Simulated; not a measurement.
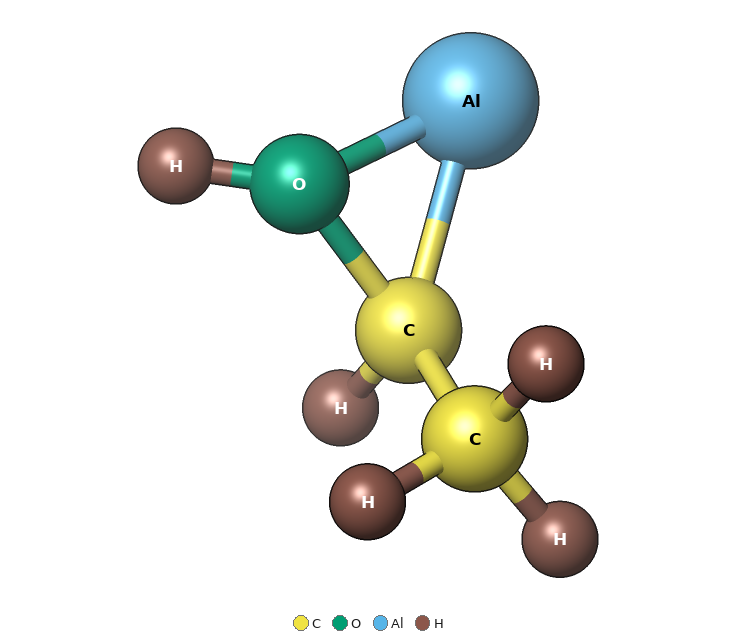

Starting geometry of the run.

Input:

```yaml
crystal:
  periodic: [false, false, false]
  atoms:
    - {symbol: C, position_ang: [0.155555, 0.643812, -1.053886]}
    - {symbol: C, position_ang: [0.071467, -0.525780, -0.117835]}
    - {symbol: O, position_ang: [0.974089, -0.415379, 1.057534]}
    - {symbol: Al, position_ang: [-0.625212, -0.538038, 1.642747]}
    - {symbol: H, position_ang: [1.154369, 0.702566, -1.503045]}
    - {symbol: H, position_ang: [-0.038078, 1.595428, -0.553087]}
    - {symbol: H, position_ang: [-0.571804, 0.533337, -1.862987]}
    - {symbol: H, position_ang: [0.241084, -1.470791, -0.639805]}
    - {symbol: H, position_ang: [1.820027, -0.839253, 1.271121]}
basis:
  gaussian: {orbitals: def2-SVP}
hamiltonian: {xc: pbe, dispersion: d4}
relax: {f_tol: 0.03, max_steps: 250}
```

Command:

```sh
dft run in.yaml --threads 2 --pin off --events-out ev --progress --plain --max-ram 4352MiB
```

Output (its end):

```
942 factors; their error is unknown
mean field -10784.11868372 eV, -396.3090518885 hartree, gradient 1.8e-5 eV, S^2 0.000000; 1 other end points of the search recorded, 0 dependent functions left out
the calculation of the forces begins
reference -10784.11871862 eV, -396.3090531711 hartree; 19, 19 occupied and 66, 66 virtual orbitals, 942 factors
Total energy: -10784.28628827 eV, -396.3152112420 hartree
Atom 0 at     0.200812     0.635968    -1.032880 Å, force     0.003337     0.008560    -0.000934 eV/Å
Atom 1 at     0.075410    -0.516464    -0.065318 Å, force    -0.018551     0.003709     0.005151 eV/Å
Atom 2 at     1.014959    -0.374874     1.087730 Å, force     0.000482    -0.005439    -0.000287 eV/Å
Atom 3 at    -0.909385    -0.610115     1.746215 Å, force     0.006691    -0.002472     0.001092 eV/Å
Atom 4 at     1.206635     0.713471    -1.510755 Å, force    -0.003971     0.000767    -0.002851 eV/Å
Atom 5 at    -0.011846     1.612475    -0.549424 Å, force     0.004968     0.003196    -0.005743 eV/Å
Atom 6 at    -0.540919     0.506771    -1.849287 Å, force     0.003740    -0.001372     0.004778 eV/Å
Atom 7 at     0.250085    -1.499895    -0.554825 Å, force     0.010472    -0.010467    -0.001762 eV/Å
Atom 8 at     1.895745    -0.781436     0.969300 Å, force    -0.007167     0.003517     0.000554 eV/Å
Dipole moment:     0.476847    -0.124074    -0.339374 e Å
```

Timing: the run behind this (9 atoms in its input) took 11 s of wall time on 2 threads of Arm Neoverse V2. The host was shared, so the time is rough. The program was a development build.
